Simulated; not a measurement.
# AlGa₇N₈: an alloy's bands

An alloy of GaN and AlN with 12.5 % of AlN (AlGa₇N₈, 16 atoms in one periodic arrangement; its atoms are relaxed, its cell lies between those of the end members). The parent structure has space group P6₃mc. The map gives the weight that the alloy's states hold at each wave vector k of the small cell. For this picture levels are drawn 120 meV wide (full width at half height); dark means much weight. Computed with r²SCAN (a plane-wave cutoff of 500 eV and 4 × 4 × 4 k-points). Zero is the highest filled state on the path.

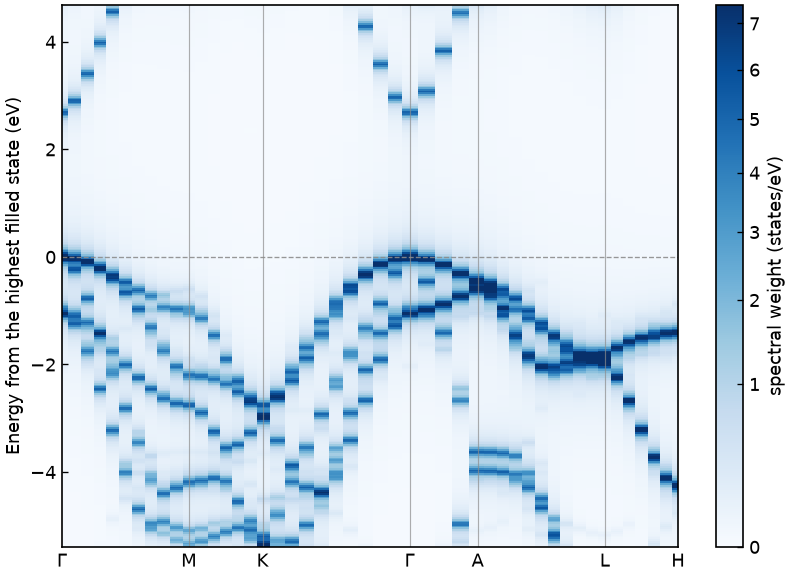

The table counts levels that hold over a fifth of a state; what lies within 0.08 eV is counted together and can hold more than one state. Of the labelled points, Γ has the lowest empty level, at 2.68 eV.

| point | highest filled level (eV) | small-cell states held | lowest empty level (eV) | small-cell states held  |
| --- | --- | --- | --- | --- |
| Γ | 0.00 | 2.93 | 2.68 | 0.99 |
| M | −0.96 | 0.47 | 5.59 | 0.49 |
| K | −2.75 | 0.98 | 5.59 | 0.77 |
| A | −0.44 | 1.99 | 4.97 | 1.54 |
| L | −1.78 | 1.49 | 5.02 | 1.64 |
| H | −1.38 | 1.90 | over 6.2 | – |

One arrangement and one direction of each kind are shown; averaging over many would merge split levels into broadened bands. The functional's gaps are too small as a rule. Spin–orbit coupling is left out.

The run (SCF, states at listed k-points, fields at the nuclei and DOS, r2SCAN, AlGa7N8, 16 atoms, k-mesh 4×4×4, cutoff 500 eV) took 1.7 min on 4 threads of Arm Neoverse N1, shared host.
